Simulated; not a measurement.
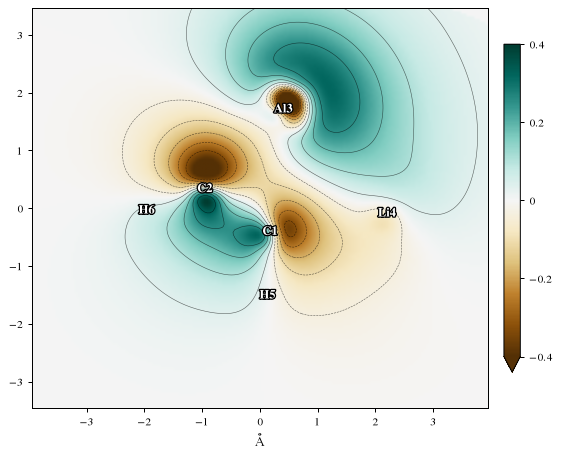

Figure. C2H2AlLi. The HOMO on the molecular plane (values in Å⁻³ᐟ²; the overall sign is arbitrary).

Geometry: B3LYP-D3(BJ)/6-311G**.

The calculation used isolated molecule in a Gaussian basis; Kohn-Sham density functional theory, functional PBE0.

```xyz
6

C    -0.1429   -1.3179    0.3605
C     0.5292   -0.1732    0.6025
Al    0.5896   -1.0167    2.3394
Li   -0.7173   -2.9813    1.3959
H    -0.5440   -1.5251   -0.6465
H     0.7395    0.6206   -0.1111
```

Q: Where does this orbital lie, and at what energy?

A: Its weight (Hirshfeld) is mainly on Al3 (about 65 %), C2 (about 15 %), Li4 (about 10 %) and C1 (about 10 %); it is symmetric in the molecular plane (an in-plane orbital: σ, lone-pair or in-plane π type). Its energy is −5.15 eV.

Cost: the run behind this (6 atoms in its input) took 2.7 s of wall time on 2 threads of Arm Neoverse V1. The host was shared with other jobs. The program was a development build.
